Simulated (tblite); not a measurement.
**Run report: C7H5N, molecular dynamics**

C7H5N (2-ethynylpyridine), SMILES C#Cc1ccccn1, computed with GFN2-xTB Langevin dynamics, gas phase (tblite 0.8.0).

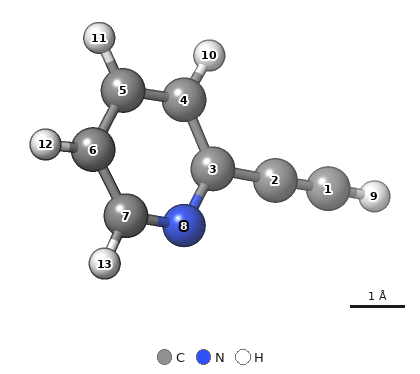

Fig. 1: The structure as given in the input (ball-and-stick view, seen at a tilt; atoms are numbered from 1 in the order of the input). Bond lengths as drawn: C–C 1.20 to 1.42 Å, C–H 1.05 to 1.08 Å and C–N 1.32 to 1.33 Å.

**The input**
```
{"job": {"dt": 1.5, "steps": 8000, "equilibration": 400, "friction": 0.005, "h_mass": 4.0, "temperature": 500, "xc": "GFN2-xTB", "basis": "xTB", "kind": "md"}, "charge": 0, "multiplicity": 1}
C      3.150856    -1.066694    -0.448190
C      1.995386    -0.754034    -0.359515
C      0.638633    -0.348882    -0.255180
C      0.324728     1.010427    -0.160096
C     -1.006438     1.370256    -0.060992
C     -1.972490     0.374528    -0.060083
C     -1.553016    -0.944823    -0.159867
N     -0.288730    -1.303841    -0.254559
H      4.158023    -1.350905    -0.525971
H      1.111626     1.749317    -0.165332
H     -1.287901     2.411092     0.014256
H     -3.021683     0.614675     0.015441
H     -2.266547    -1.759170    -0.164163
```

The first line tells a small driver script what to run in tblite; the rest is the geometry in Å.

Hardware: 1 CPU thread, shared host.

Launch command:
```bash
OMP_NUM_THREADS=1 python <driver script> task.json out
```

**The program's output**
```
t/fs     T/K   E - E0/eV
     0.0    392.0    -0.0000
   525.0    342.5     0.8153
  1050.0    299.0     0.7063
  1575.0    561.6     0.6665
  2100.0    425.3     1.0228
  2625.0    523.4     0.6044
  3150.0    340.1     0.4199
  3675.0    373.9     0.9069
  4200.0    539.0     0.7682
  4725.0    321.0     0.6165
  5250.0    641.0     0.8238
  5775.0    539.4     0.5115
  6300.0    751.3     0.5309
  6825.0    432.1     0.6418
  7350.0    639.0     0.6434
  7875.0    460.9     0.5610
  8400.0    536.3     0.9297
  8925.0    512.2     0.7068
  9450.0    449.1     0.9552
  9975.0    531.3     0.6325
 10500.0    332.1     0.6558
 11025.0    571.4     0.8269
 11550.0    402.8     0.7314
 12075.0    531.1     0.7308
 12600.0    503.8     0.7675
```

**Trajectory as extended XYZ (Å, eV, eV/Å), 16 of the 25 frames kept, from step=0 to step=8400**
```
13
Properties=species:S:1:pos:R:3:forces:R:3 step=0 time_fs=0.0 energy=-554.19903 temperature=392.0
C     3.1509   -1.0667   -0.4482   -0.0030  -0.0010   0.0000
C     1.9954   -0.7540   -0.3595    0.0040   0.0000  -0.0010
C     0.6386   -0.3489   -0.2552    0.0000   0.0010  -0.0030
C     0.3247    1.0104   -0.1601   -0.0020   0.0010   0.0010
C    -1.0064    1.3703   -0.0610   -0.0020   0.0010   0.0000
C    -1.9725    0.3745   -0.0601    0.0010  -0.0010  -0.0020
C    -1.5530   -0.9448   -0.1599    0.0000   0.0000   0.0020
N    -0.2887   -1.3038   -0.2546    0.0000   0.0010   0.0000
H     4.1580   -1.3509   -0.5260    0.0000  -0.0020   0.0010
H     1.1116    1.7493   -0.1653   -0.0010   0.0000   0.0010
H    -1.2879    2.4111    0.0143   -0.0020   0.0010   0.0010
H    -3.0217    0.6147    0.0154    0.0040  -0.0010   0.0000
H    -2.2665   -1.7592   -0.1642    0.0010   0.0000   0.0000
13
Properties=species:S:1:pos:R:3:forces:R:3 step=700 time_fs=1050.0 energy=-553.49273 temperature=299.0
C     1.3550    0.3160   -0.2430   -2.2250   0.3580   0.2540
C     0.1679    0.4875   -0.1300    1.3640  -0.3920   0.0760
C    -1.1531    0.6631    0.2350   -3.2660  -0.8000  -0.0230
C    -1.5726    1.5974    1.1864    1.0380   1.0810   0.5740
C    -2.9134    1.5817    1.5316   -0.2560  -0.4260   1.0350
C    -3.8080    0.7560    0.8645   -0.1250   0.6910  -0.3610
C    -3.4076   -0.0013   -0.2016    2.4070   0.3500   0.2820
N    -2.0967   -0.1566   -0.3338    1.4310   0.4890  -1.4080
H     2.3190    0.0684   -0.3653    2.0560  -0.3380  -0.3840
H    -0.8152    2.3319    1.6444   -1.3050  -1.1770  -0.6550
H    -3.2989    2.0604    2.4378    0.3410   0.3000  -0.5150
H    -4.8423    0.7616    0.9970   -1.4210   0.3750   0.8790
H    -4.0407   -0.4142   -0.9659   -0.0410  -0.5100   0.2470
13
Properties=species:S:1:pos:R:3:forces:R:3 step=1050 time_fs=1575.0 energy=-553.53249 temperature=561.6
C    -0.9961    1.5035   -2.8378    0.3190   0.0260   0.5110
C    -1.4520    1.1638   -1.7722    0.0300  -0.2460  -1.0770
C    -2.1735    0.9410   -0.5895   -0.7000  -2.3400   1.2540
C    -2.3184    2.0607    0.2091    0.3110   0.1950   1.1180
C    -2.9628    1.9344    1.4297   -0.6450   0.1570   1.1780
C    -3.5032    0.6844    1.7839   -0.2980  -0.7610   1.4390
C    -3.2464   -0.4296    1.0029   -0.0910   0.1610  -2.4070
N    -2.6240   -0.3114   -0.1796    0.4000   1.4230  -0.4130
H    -0.3739    1.8525   -3.6178   -0.3000  -0.2060   0.0250
H    -1.7461    2.9564   -0.0084   -0.4520   0.0330  -0.2160
H    -3.0366    2.8434    2.0972   -0.0720  -1.2360  -0.6860
H    -4.0369    0.2955    2.7077    0.5760   1.7420  -0.7290
H    -3.7386   -1.4257    1.1758    0.9230   1.0520   0.0030
13
Properties=species:S:1:pos:R:3:forces:R:3 step=1750 time_fs=2625.0 energy=-553.59458 temperature=523.4
C    -1.7226    1.0422   -2.4950   -0.8520  -0.2100   2.7060
C    -2.2011    0.8694   -1.3699    1.6180   0.3910  -3.0260
C    -2.7398    0.7300   -0.0791   -0.2000  -0.3480   0.9000
C    -3.4771   -0.4395    0.3129    1.0290   1.6000  -1.0480
C    -4.2292   -0.3555    1.4330    0.7660   0.2540   1.8960
C    -3.9564    0.6828    2.3672   -1.4430  -0.7770  -1.0680
C    -3.1485    1.7429    1.9201   -0.4930  -0.6870   1.5420
N    -2.5328    1.7773    0.7563   -0.9690  -0.7770  -0.4850
H    -1.1967    1.2884   -3.3843   -0.4070  -0.2510   0.2910
H    -3.4757   -1.3801   -0.1823    0.0520  -0.0950  -1.0190
H    -4.8174   -1.2376    1.6341   -0.3100   0.2130   0.5660
H    -4.5511    0.5804    3.2974    0.8030   0.7750  -0.5340
H    -3.0265    2.5441    2.6640    0.4060  -0.0890  -0.7210
13
Properties=species:S:1:pos:R:3:forces:R:3 step=2100 time_fs=3150.0 energy=-553.77911 temperature=340.1
C    -1.6570    1.9772   -2.6690    0.3160   0.1850  -1.6320
C    -2.3304    1.8321   -1.6915   -0.5040  -1.0390   0.3730
C    -2.9897    1.2575   -0.5509    2.1980   0.2680  -1.4210
C    -2.4843    0.0761   -0.0286   -0.6340  -0.7020   0.6330
C    -2.8986   -0.3088    1.2476    0.5770   0.3260  -0.5810
C    -3.8811    0.4301    1.8814    0.3150   0.6980  -1.4550
C    -4.3799    1.5221    1.1472   -0.1320   0.1110   1.1010
N    -3.8681    1.9973    0.0284   -1.7130   0.3790   1.3430
H    -1.2865    2.1393   -3.6649   -0.0270   0.1280   0.9270
H    -1.9003   -0.5818   -0.6267    0.6910  -0.0780  -0.1780
H    -2.3303   -1.0738    1.7498   -0.2900  -0.3590   0.0510
H    -4.1706    0.1636    2.8607   -0.5120   0.0640   0.6590
H    -5.1492    2.1494    1.5654   -0.2860   0.0190   0.1800
13
Properties=species:S:1:pos:R:3:forces:R:3 step=2800 time_fs=4200.0 energy=-553.43078 temperature=539.0
C    -3.7514    4.9852   -2.3120    1.1080   1.8950  -0.9990
C    -3.9972    4.0961   -1.5519    0.5290   1.5810  -0.7050
C    -4.3579    3.0598   -0.7495   -1.6690  -0.9570   1.6610
C    -3.7300    1.8669   -0.8554    0.1710  -2.3900  -0.0620
C    -4.2292    0.7235   -0.1989    0.0970   0.2330   2.1390
C    -5.2077    0.9334    0.7706   -0.6390   2.3170  -1.0930
C    -5.8690    2.2455    0.7454   -1.1380  -3.7760   1.3960
N    -5.4462    3.1991    0.0430   -0.0460   2.2750  -1.3240
H    -3.3245    5.8407   -2.8447   -0.7770  -1.1870   0.5050
H    -2.8905    1.7867   -1.4955    0.5910  -0.2130  -0.6080
H    -3.7675   -0.2744   -0.1639    0.0390   0.6840  -0.6080
H    -5.5535    0.2620    1.5115   -0.1270  -0.8410   0.0690
H    -6.9181    2.2916    1.2247    1.8620   0.3790  -0.3690
13
Properties=species:S:1:pos:R:3:forces:R:3 step=3500 time_fs=5250.0 energy=-553.37525 temperature=641.0
C    -3.1279    3.7948   -1.8814    1.8980   1.6900  -0.9400
C    -3.5586    2.7866   -1.4194   -1.5140  -1.9890   0.0210
C    -4.3262    1.5649   -1.1210    3.9890   1.9810   0.0040
C    -3.5626    0.4452   -0.8235   -4.2310  -1.3930   1.2160
C    -4.4092   -0.5869   -0.3235    3.3880  -0.5440  -0.6060
C    -5.7353   -0.4103   -0.1019   -1.3180  -2.2740   0.7480
C    -6.3578    0.6881   -0.5901    0.1990   1.1720  -0.8380
N    -5.5856    1.6617   -1.1074   -4.3560   0.2600   0.2530
H    -2.4135    4.5271   -2.2591   -1.0750  -0.5770   0.5600
H    -2.5496    0.3873   -0.7843    2.3350  -0.1610  -0.3440
H    -3.9057   -1.5635   -0.1895   -0.5260   0.5180   0.4040
H    -6.3404   -1.2187    0.3721    0.5990   0.5970  -0.3910
H    -7.4550    0.6984   -0.6035    0.6120   0.7190  -0.0860
13
Properties=species:S:1:pos:R:3:forces:R:3 step=3850 time_fs=5775.0 energy=-553.68756 temperature=539.4
C    -1.3381    2.2856   -2.2155   -0.6630  -0.0350   0.0710
C    -2.2897    1.7866   -1.6688   -0.5030  -0.4460  -0.0840
C    -3.3500    1.1043   -0.9519    0.0790   0.5150  -0.3520
C    -3.0138    0.5408    0.2664    2.9060  -0.0730   1.5820
C    -3.9060   -0.0596    1.1435   -1.4670   0.3130  -2.0820
C    -5.2307    0.0085    0.6651   -0.9610  -0.1040   0.5920
C    -5.5453    0.6434   -0.5687    2.4220  -0.2760   1.1900
N    -4.6131    1.1361   -1.3896   -0.0680  -0.0570   0.6820
H    -0.6476    2.8407   -2.7830    0.0940  -0.1390   0.1700
H    -1.9022    0.6625    0.5502   -1.6470  -0.4020  -0.2730
H    -3.7217   -0.6134    2.0427    0.4680   0.2550   0.1170
H    -6.0362   -0.4072    1.3563    0.8650   0.6380  -1.2450
H    -6.5083    0.9061   -0.8601   -1.5230  -0.1890  -0.3670
13
Properties=species:S:1:pos:R:3:forces:R:3 step=4550 time_fs=6825.0 energy=-553.55724 temperature=432.1
C    -1.6091    3.6212   -2.2876    1.0120   2.7950  -1.9360
C    -2.0015    2.5662   -1.8922   -0.7710  -1.2270  -0.0460
C    -2.5345    1.2756   -1.5977    0.4420  -1.0960   0.8970
C    -1.7271    0.1131   -1.8762   -3.8640   0.7360   1.7320
C    -2.2699   -1.1186   -1.4386    0.5560   0.3910  -0.6640
C    -3.4834   -1.2200   -0.7821   -0.0620   2.4020  -0.6520
C    -4.1723    0.0273   -0.6304    1.1430  -2.0820   0.8320
N    -3.7120    1.1946   -0.9254    1.2010   0.9030  -1.1830
H    -1.2709    4.5511   -2.8609   -0.6760  -2.0200   1.6450
H    -0.8635    0.3544   -2.3772    1.8090  -0.4100  -0.8830
H    -1.7452   -2.0285   -1.6473    0.4850  -0.2870  -0.0320
H    -3.9176   -2.1197   -0.4071    0.0560  -0.2820  -0.0380
H    -4.9948    0.0065    0.0248   -1.3320   0.1780   0.3280
13
Properties=species:S:1:pos:R:3:forces:R:3 step=4900 time_fs=7350.0 energy=-553.55559 temperature=639.0
C    -1.1437    4.4189   -3.1409   -0.1390  -1.3270   0.5530
C    -1.3958    3.2789   -2.8395   -0.0820   0.2820   0.1000
C    -1.6021    1.9554   -2.3761   -0.7140   0.3550   0.9700
C    -1.2817    0.8501   -3.1281   -0.5100  -1.4120   2.0830
C    -1.3371   -0.4186   -2.5249    0.3200   1.3740   0.7030
C    -1.4968   -0.5147   -1.1243   -0.0100  -0.2710  -2.3740
C    -1.8736    0.6425   -0.5161   -1.0970   1.9020   1.8930
N    -2.0502    1.8167   -1.0944    1.1910   0.1760  -1.3790
H    -0.7307    5.3572   -3.1477    0.1530   1.0560  -0.4380
H    -0.9630    0.8286   -4.1002    0.4970   0.6160  -2.1770
H    -1.1152   -1.1768   -3.2341    0.0550  -1.0910   0.2610
H    -1.4054   -1.4597   -0.6649    0.0440  -0.5920   0.6060
H    -2.1225    0.8200    0.5648    0.2940  -1.0650  -0.8010
13
Properties=species:S:1:pos:R:3:forces:R:3 step=5600 time_fs=8400.0 energy=-553.26932 temperature=536.3
C     0.5848    4.6183   -3.0463   -0.3400  -5.4030   1.6430
C     0.5353    3.4176   -2.6983    0.3480   2.3120  -1.2740
C     0.5257    1.9607   -2.4632    0.7700   0.3960  -4.2000
C     0.6336    0.9597   -3.5709   -0.3430   4.1170   0.3390
C     0.6052   -0.3722   -3.3145   -0.1820   1.1820   0.8110
C     0.4018   -0.7227   -1.9730    0.8390  -0.6570   0.7160
C     0.2789    0.2776   -1.0153    0.5020  -1.0560   1.3280
N     0.4643    1.5583   -1.2634   -1.1610  -0.0500   2.6390
H     0.3974    5.6280   -3.0413    0.0520   0.9470  -0.2380
H     0.7500    1.4816   -4.5526   -0.1120  -1.0520   0.6470
H     0.7182   -0.9738   -4.1701    0.1510  -1.2260  -0.3160
H     0.6269   -1.7331   -1.6012   -0.7860   0.3010  -0.4390
H     0.1322    0.0368    0.0957    0.2600   0.1900  -1.6570
13
Properties=species:S:1:pos:R:3:forces:R:3 step=6300 time_fs=9450.0 energy=-553.24380 temperature=449.1
C     2.0036    5.0850   -1.7606    0.9560   0.8490  -0.0930
C     1.5379    3.9939   -1.8192   -0.3330  -1.3570   0.0630
C     0.8271    2.7675   -1.9042   -1.3170   2.7910  -0.0380
C     1.4461    1.5927   -2.1254    0.0470  -2.9450   0.1560
C     0.6144    0.4745   -2.0657    2.7660  -3.2500   0.4730
C    -0.7261    0.5299   -2.0390   -2.3510  -0.2140  -0.8270
C    -1.2392    1.8103   -2.1673   -0.7500   2.6030   1.6510
N    -0.5090    2.9656   -1.8867   -0.9920  -3.6690  -1.3670
H     2.7102    5.8450   -1.8179   -0.0100   0.6650   0.1280
H     2.4708    1.2942   -2.2476    0.3860   0.9850   0.0890
H     1.1087   -0.5973   -1.9591   -0.7650   2.1000  -0.4360
H    -1.4137   -0.3722   -2.0886    1.0390   1.2410   0.1680
H    -2.3580    1.9334   -2.2448    1.3240   0.2010   0.0330
13
Properties=species:S:1:pos:R:3:forces:R:3 step=6650 time_fs=9975.0 energy=-553.56652 temperature=531.3
C     0.7686    6.2799   -2.0800    0.7340   2.2400  -0.4320
C     0.4072    5.1803   -1.9084   -1.1760  -4.0740   0.4380
C     0.2080    3.7860   -1.6579    0.9670  -0.2310   1.5330
C     1.1680    3.1302   -0.8095   -0.8210   1.8030  -1.0460
C     1.0204    1.8129   -0.5477    0.3890  -1.2670  -0.1470
C    -0.0961    1.0865   -1.1220    2.1290   1.0710   1.1330
C    -0.9756    1.8303   -1.8764   -0.2030   0.0570   0.6080
N    -0.8340    3.1312   -2.0651   -0.6810   0.4970  -1.2080
H     1.0231    7.2289   -2.3451    0.3170   1.3760  -0.1970
H     1.8907    3.8257   -0.4362    0.6810  -0.3570   0.3700
H     1.8825    1.3457    0.0289   -1.5730   0.1330  -0.5810
H    -0.0405    0.0613   -0.8142   -0.8210  -0.3690  -0.5290
H    -1.9273    1.5515   -2.2999    0.0580  -0.8770   0.0570
13
Properties=species:S:1:pos:R:3:forces:R:3 step=7350 time_fs=11025.0 energy=-553.37213 temperature=571.4
C    -2.4803    5.9630   -1.8990   -0.2830   0.2300   0.1900
C    -1.7324    5.2755   -2.5074   -0.0590  -0.2330  -0.4900
C    -0.9987    4.2901   -3.1008    2.9390  -2.8410  -0.8660
C    -0.0299    4.5170   -4.1473   -2.0950   0.4800   1.0360
C     0.8633    3.5466   -4.4612    0.1750  -1.3730  -0.6660
C     0.8610    2.3799   -3.7336   -1.9180  -1.5960   1.5650
C    -0.2253    2.1004   -2.8653    0.8900   3.1440  -0.3890
N    -1.0660    3.0502   -2.5077   -0.5370   1.6490  -0.7420
H    -3.0872    6.5578   -1.3610   -1.1250   1.3080   0.9860
H    -0.1281    5.4083   -4.7345    0.1290   0.3430  -0.0500
H     1.4099    3.4994   -5.3827    0.6520   0.7280  -0.0740
H     1.4537    1.5042   -3.7538    1.2030  -0.1470  -0.9120
H    -0.3107    1.2900   -2.2230    0.0280  -1.6930   0.4100
13
Properties=species:S:1:pos:R:3:forces:R:3 step=7700 time_fs=11550.0 energy=-553.46767 temperature=402.8
C    -2.9138    5.1065   -2.2373   -1.3110   0.2060   1.1750
C    -1.9376    4.9193   -2.8970   -0.2280  -0.0250  -0.9870
C    -1.0290    4.6709   -3.9394   -1.8570   0.1540  -2.4210
C    -1.3517    4.5315   -5.3395   -4.3920   0.7800   1.9590
C    -0.4549    4.2438   -6.2821    1.8440  -0.5220   0.5530
C     0.8529    3.9893   -5.8506   -1.7580   0.4520  -0.0270
C     1.0388    4.2221   -4.5276    4.1330  -0.3010  -0.3920
N     0.2031    4.6246   -3.6421    2.0960  -0.1670   2.6210
H    -3.7042    5.2473   -1.5321    0.5480  -0.0440  -0.3650
H    -2.4629    4.6776   -5.5871    1.5870  -0.1650   0.1410
H    -0.6568    4.1865   -7.2891   -0.7560  -0.0790  -1.9320
H     1.6343    3.7044   -6.4777    0.8700  -0.3840  -0.8430
H     2.1175    4.1423   -4.2471   -0.7760   0.0950   0.5200
13
Properties=species:S:1:pos:R:3:forces:R:3 step=8400 time_fs=12600.0 energy=-553.43151 temperature=503.8
C    -0.3241    6.5978   -1.2625    0.0060   0.5970   1.6530
C    -0.0496    5.9123   -2.2065    0.4550  -1.0710  -1.1250
C     0.3589    5.2196   -3.4346   -0.5510   2.6650   0.3630
C    -0.4324    4.2414   -4.0509    0.0130   0.4190   1.1870
C    -0.0686    3.8565   -5.2922    1.3400  -0.3900  -3.4860
C     1.0621    4.5285   -5.8887   -0.8610  -1.2480  -0.3320
C     1.7364    5.5183   -5.2018    1.8090   0.5500  -2.4640
N     1.3293    5.9353   -4.0663   -0.7840  -0.5420   2.9420
H    -0.4531    7.1121   -0.2986   -0.0010  -0.6690  -1.5180
H    -1.3222    3.8914   -3.5588    0.0110  -0.2660   0.1780
H    -0.6114    3.0794   -5.9736    0.8160   1.4310   1.5200
H     1.3850    4.3078   -6.9052   -0.2200  -0.2330   0.2910
H     2.6726    6.1024   -5.6605   -2.0320  -1.2440   0.7910
```

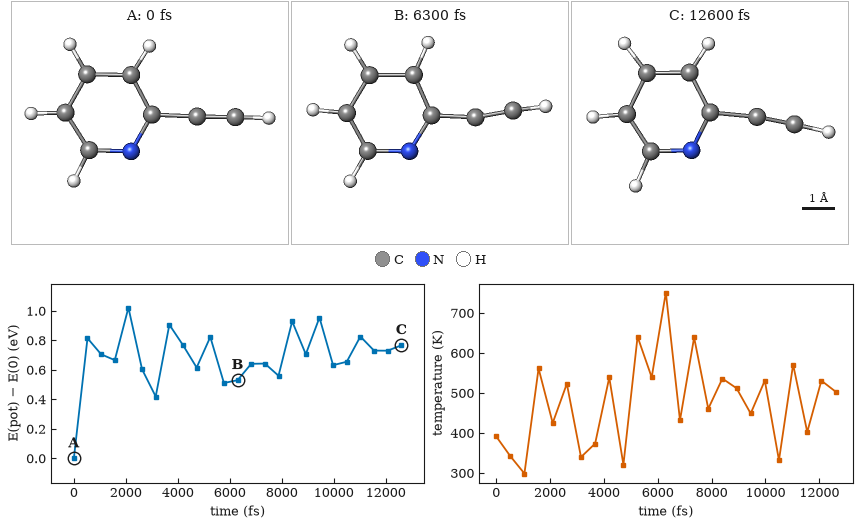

Fig. 2: Frames of the molecular dynamics (ball-and-stick, seen on its broad side) above the curves, on which the letters mark them. The trajectory kept here has 25 frames over 12600 fs. The temperature starts at 392 K, ranges from 299 to 751 K and averages 512 K over the second half. The potential energy ends 0.768 eV above its first value. After an unweighted best fit of the last frame on the first, the root-mean-square displacement is 0.18 Å, and H9 has moved furthest (0.34 Å).

**Results in brief**

| quantity | value |
| --- | --- |
| outcome | finished |
| mean temperature over the second half | 512 K |
| trajectory | 25 frames kept, 12600 fs |
| wall time | 32 s |
| peak memory | 0.43 GiB |

Hardware: one thread of Arm Neoverse V2. The machine was shared with other jobs.
